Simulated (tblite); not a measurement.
# CH4AlFO (SMILES FC[O][AlH2]): GFN1-xTB

Wanted: a geometry optimisation of CH4AlFO. The job is set up through a Python script.

The calculation is run with tblite 0.8.0.

30 further runs of the same task are left out: 30 set aside as unsound or not needed.

### 1 The structure to begin with

The species is CH4AlFO (8 atoms), meant as a singlet with charge 0. As SMILES, `FC[O][AlH2]`. Geometry: a GFN2-xTB relaxation, a rough one for these elements and not checked as a minimum. This is one conformer, not always the lowest. The run starts from this shape.

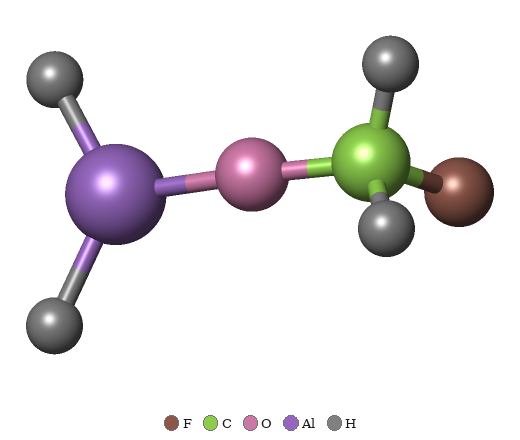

Viewed from a chosen angle; fluorine brown, carbon green, oxygen pink, aluminium purple, hydrogen grey.

### 2 A structure relaxation at GFN1-xTB

Input file input.xyz:

```xyz
8

F     -1.428780     1.532330    -0.369720
C     -0.227580     1.287830     0.240380
O      0.119360    -0.019190     0.062850
Al     0.381850    -1.623660    -0.249820
H     -0.366840     1.527760     1.304510
H      0.501510     1.964460    -0.227950
H      1.097280    -2.015680    -1.543970
H     -0.076810    -2.653840     0.783730
```

Input file script.py:

```python
# GFN1-xTB geometry optimisation
import json
import numpy as np
from tblite.interface import Calculator
from tblite.interface import symbols_to_numbers
from scipy.optimize import minimize

symbols = list(map(str, np.loadtxt("input.xyz", skiprows=2, usecols=0, dtype=str, ndmin=1)))
numbers = np.array(symbols_to_numbers(symbols))
positions = np.loadtxt("input.xyz", skiprows=2, usecols=(1, 2, 3), ndmin=2) / 0.529177210903

xtb = Calculator("GFN1-xTB", numbers, positions, charge=0, uhf=0)
xtb.set("verbosity", 0)
xtb.set("accuracy", 0.01)
last, frames, energies, grads = [None], [], [], []

def fun(x):
    xtb.update(x.reshape(-1, 3))
    last[0] = xtb.singlepoint(last[0])
    return float(last[0].get('energy')), last[0].get('gradient').ravel()

def show(x):
    e, g = fun(x)
    frames.append(x.reshape(-1, 3).tolist())
    energies.append(e)
    grads.append(g.reshape(-1, 3).tolist())
    print(f"{len(energies) - 1:4d} {e:16.9f} {np.abs(g).max():12.3e} {np.linalg.norm(g):12.3e}")

print("step      energy/Eh       max grad     grad norm")
show(positions.ravel())
opt = minimize(fun, positions.ravel(), jac=True, method="BFGS", callback=show, options={"gtol": 3e-05, "maxiter": 500})
print("converged:", opt.success, "-", opt.message)
fun(opt.x)
result = last[0]
final = opt.x.reshape(-1, 3)
print("final geometry (angstrom)")
for s, p in zip(symbols, final * 0.529177210903):
    print(f"{s:<2} {p[0]:12.6f} {p[1]:12.6f} {p[2]:12.6f}")
print(f"Energy: {result.get('energy') * 627.5095:.8f} kcal/mol")
eps = np.atleast_2d(result.get("orbital-energies")) * 27.211386
occ = np.atleast_2d(result.get("orbital-occupations"))
filled = occ.sum(axis=0) if eps.shape[0] == 1 else occ[0]
homo = np.nonzero(filled > 0.5)[0].max()
print("  MO   occupation   energy/eV")
for i in range(max(0, homo - 4), min(eps.shape[1], homo + 5)):
    print(f"{i + 1:4d} {filled[i]:10.4f} {eps[0, i]:12.4f}")
mu = result.get("dipole") * 2.541746
print(f"Dipole moment: {np.linalg.norm(mu):.4f} D, components " + " ".join(f"{c:.4f}" for c in mu))
q = result.get("charges")
print("Charges:", " ".join(f"{s}{i + 1}={c:+.4f}" for i, (s, c) in enumerate(zip(symbols, q))))
out = {k: np.asarray(result.get(k)).tolist() for k in ("energy", "gradient", "charges", "dipole", "orbital-energies", "orbital-occupations")}
out.update(symbols=symbols, positions=(positions * 0.529177210903).tolist(), final=final.tolist(), frames=frames, step_energies=energies, grads=grads, success=bool(opt.success))
json.dump(out, open("results.json", "w"))
```

Started as:

```
python script.py
```

Log:

```text
step      energy/Eh       max grad     grad norm
   0    -15.460371129    2.524e-02    2.865e-02
   1    -15.461053162    1.676e-02    1.994e-02
   2    -15.461865065    4.840e-03    1.008e-02
   3    -15.462004655    3.692e-03    9.142e-03
   4    -15.462174999    3.422e-03    8.214e-03
   5    -15.462301046    2.873e-03    7.590e-03
   6    -15.462407784    2.764e-03    6.676e-03
   7    -15.462475706    2.694e-03    5.582e-03
   8    -15.462526337    2.280e-03    5.107e-03
   9    -15.462577763    2.341e-03    5.550e-03
  10    -15.462643701    2.577e-03    6.178e-03
  11    -15.462706759    2.778e-03    5.613e-03
  12    -15.462749511    1.791e-03    4.230e-03
  13    -15.462776427    1.394e-03    3.543e-03
  14    -15.462798894    1.655e-03    3.519e-03
  15    -15.462819339    1.544e-03    3.272e-03
  16    -15.462834405    1.217e-03    2.534e-03
  17    -15.462843973    8.437e-04    2.224e-03
  18    -15.462853719    9.863e-04    2.674e-03
  19    -15.462869824    1.512e-03    3.619e-03
  20    -15.462896787    1.911e-03    4.626e-03
  21    -15.462939016    2.002e-03    5.166e-03
  22    -15.462980781    1.812e-03    4.194e-03
  23    -15.462997638    1.022e-03    2.707e-03
  24    -15.463009375    8.842e-04    1.954e-03
  25    -15.463015306    7.504e-04    2.069e-03
  26    -15.463024180    8.029e-04    2.154e-03
  27    -15.463032746    7.251e-04    1.798e-03
  28    -15.463037820    3.959e-04    1.154e-03
  29    -15.463040055    3.617e-04    8.485e-04
  30    -15.463041273    3.506e-04    8.078e-04
  31    -15.463042579    2.919e-04    7.636e-04
  32    -15.463043913    2.922e-04    6.073e-04
  33    -15.463044739    1.795e-04    3.774e-04
  34    -15.463045023    1.238e-04    2.500e-04
  35    -15.463045117    1.082e-04    2.115e-04
  36    -15.463045205    1.037e-04    1.955e-04
  37    -15.463045329    7.176e-05    2.158e-04
  38    -15.463045475    8.924e-05    2.748e-04
  39    -15.463045655    1.406e-04    3.483e-04
  40    -15.463045943    2.060e-04    4.433e-04
  41    -15.463046445    3.029e-04    5.628e-04
  42    -15.463047362    4.084e-04    7.234e-04
  43    -15.463049096    5.408e-04    9.581e-04
  44    -15.463064460    1.395e-03    2.792e-03
  45    -15.463073085    1.824e-03    3.808e-03
  46    -15.463083974    2.679e-03    5.898e-03
  47    -15.463102364    2.871e-03    6.445e-03
  48    -15.463137766    2.896e-03    6.733e-03
  49    -15.463202680    2.938e-03    6.944e-03
  50    -15.463307162    2.734e-03    6.078e-03
  51    -15.463360272    3.379e-03    6.507e-03
  52    -15.463414100    1.514e-03    3.464e-03
  53    -15.463433361    1.324e-03    3.079e-03
  54    -15.463454697    1.122e-03    2.913e-03
  55    -15.463467144    9.718e-04    2.929e-03
  56    -15.463486068    1.138e-03    3.171e-03
  57    -15.463509498    1.881e-03    3.680e-03
  58    -15.463541620    2.453e-03    4.545e-03
  59    -15.463590449    2.436e-03    5.670e-03
  60    -15.463657617    3.060e-03    6.581e-03
  61    -15.463692016    3.844e-03    9.326e-03
  62    -15.463751987    3.430e-03    7.831e-03
  63    -15.463847859    2.534e-03    6.314e-03
  64    -15.463962125    3.128e-03    6.801e-03
  65    -15.464076645    3.250e-03    7.748e-03
  66    -15.464223057    3.820e-03    9.140e-03
  67    -15.464371979    4.347e-03    9.303e-03
  68    -15.464466302    2.407e-03    5.602e-03
  69    -15.464530387    2.453e-03    5.520e-03
  70    -15.464551890    1.696e-03    4.100e-03
  71    -15.464584664    1.608e-03    3.450e-03
  72    -15.464644761    1.780e-03    3.481e-03
  73    -15.464752973    2.198e-03    4.483e-03
  74    -15.464929992    4.459e-03    6.941e-03
  75    -15.465145832    7.751e-03    1.107e-02
  76    -15.465309170    5.928e-03    1.014e-02
  77    -15.465544482    4.496e-03    8.548e-03
  78    -15.465725738    2.164e-03    5.081e-03
  79    -15.465780045    1.872e-03    4.568e-03
  80    -15.465831040    2.006e-03    4.056e-03
  81    -15.465877603    1.954e-03    4.276e-03
  82    -15.465909372    4.505e-03    6.923e-03
  83    -15.465961467    3.574e-03    5.637e-03
  84    -15.466040654    2.428e-03    4.099e-03
  85    -15.466104783    2.031e-03    4.395e-03
  86    -15.466127643    1.468e-03    3.254e-03
  87    -15.466142986    1.306e-03    2.532e-03
  88    -15.466156690    1.083e-03    2.144e-03
  89    -15.466163307    1.012e-03    2.015e-03
  90    -15.466168741    7.929e-04    1.350e-03
  91    -15.466171948    3.768e-04    8.473e-04
  92    -15.466173734    4.135e-04    7.120e-04
  93    -15.466175282    4.376e-04    8.126e-04
  94    -15.466177553    5.369e-04    9.036e-04
  95    -15.466179877    4.588e-04    7.588e-04
  96    -15.466181183    2.163e-04    3.775e-04
  97    -15.466181490    6.884e-05    1.323e-04
  98    -15.466181548    4.062e-05    8.726e-05
  99    -15.466181567    3.178e-05    5.558e-05
 100    -15.466181572    1.306e-05    2.203e-05
converged: True - Optimization terminated successfully.
final geometry (angstrom)
F     -0.596670     1.377644    -1.022983
C     -0.155168     1.229606     0.284163
O      0.173012    -0.077449     0.500063
Al     0.256669    -1.631752    -0.216013
H     -0.991190     1.568366     0.918785
H      0.709779     1.906834     0.382541
H     -0.169733    -1.769397    -1.657356
H      0.773291    -2.603841     0.810809
Energy: -9705.17586525 kcal/mol
  MO   occupation   energy/eV
   8     2.0000     -14.1683
   9     2.0000     -13.8513
  10     2.0000     -13.4822
  11     2.0000     -12.4909
  12     2.0000     -12.3011
  13     0.0000      -5.6646
  14     0.0000      -3.4363
  15     0.0000      -3.3067
  16     0.0000      -2.5913
Dipole moment: 1.0852 D, components 0.3791 -0.5508 0.8547
Charges: F1=-0.2918 C2=+0.4278 O3=-0.5088 Al4=+0.4996 H5=+0.0275 H6=+0.0275 H7=-0.0876 H8=-0.0943
```

It took 1.7 s on 1 thread of Intel Xeon at 2.70GHz, shared host.

The path in brief:

```tsv
step	energy from the first frame kept (eV)	largest force (eV/Å)
0	0.0000	1.3382
5	-0.0525	0.1618
10	-0.0618	0.1527
15	-0.0666	0.0888
20	-0.0687	0.1167
25	-0.0720	0.0547
30	-0.0727	0.0218
35	-0.0728	0.0057
40	-0.0728	0.0142
45	-0.0735	0.0969
50	-0.0799	0.1634
55	-0.0842	0.0664
60	-0.0894	0.1629
65	-0.1008	0.2078
70	-0.1138	0.1038
75	-0.1299	0.4331
80	-0.1486	0.1263
85	-0.1560	0.1413
90	-0.1578	0.0508
95	-0.1581	0.0247
100	-0.1581	0.0008
```

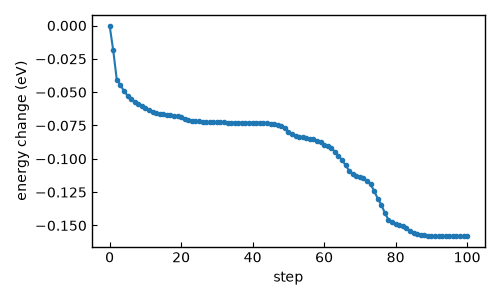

Energy along the run.

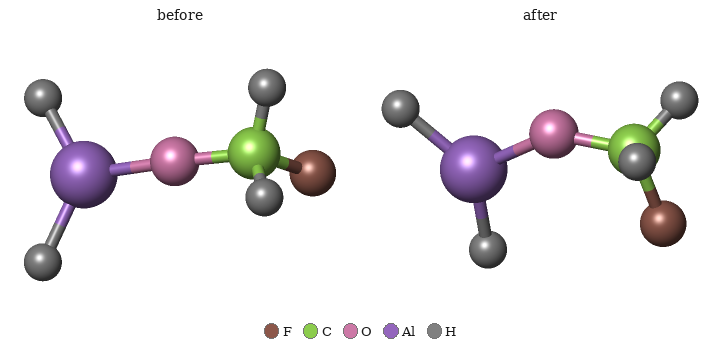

Before and after, at one scale.

After the run. Bond lengths: F1–C2 1.388 Å, C2–O3 1.365 Å, O3–Al4 1.713 Å, C2–H5 1.103 Å, C2–H6 1.103 Å, Al4–H7 1.509 Å, Al4–H8 1.505 Å. Angles: F1–C2–O3 109.1°, C2–O3–Al4 144.5°, F1–C2–H5 105.6°, F1–C2–H6 105.5°, O3–C2–H5 112.7°, O3–C2–H6 112.7°, O3–Al4–H7 117.9°, O3–Al4–H8 108.5°, H5–C2–H6 110.8°, H7–Al4–H8 133.6°.

### 3 What came out

Level: GFN1-xTB.

| quantity | value |
| --- | --- |
| total energy at the end | -15.46618 Eh |
| dipole moment | 1.09 D |
| HOMO energy | -12.30 eV |
| LUMO energy | -5.66 eV |
| HOMO–LUMO gap | 6.64 eV |

In words: At the final geometry: Bond lengths: F1–C2 1.388 Å, C2–O3 1.365 Å, O3–Al4 1.713 Å, C2–H5 1.103 Å, C2–H6 1.103 Å, Al4–H7 1.509 Å, Al4–H8 1.505 Å. Angles: F1–C2–O3 109.1°, C2–O3–Al4 144.5°, F1–C2–H5 105.6°, F1–C2–H6 105.5°, O3–C2–H5 112.7°, O3–C2–H6 112.7°, O3–Al4–H7 117.9°, O3–Al4–H8 108.5°, H5–C2–H6 110.8°, H7–Al4–H8 133.6°. The optimisation took 100 steps and changed the energy by -0.158 eV. Mulliken charges run from -0.51 on O3 to +0.50 on Al4.
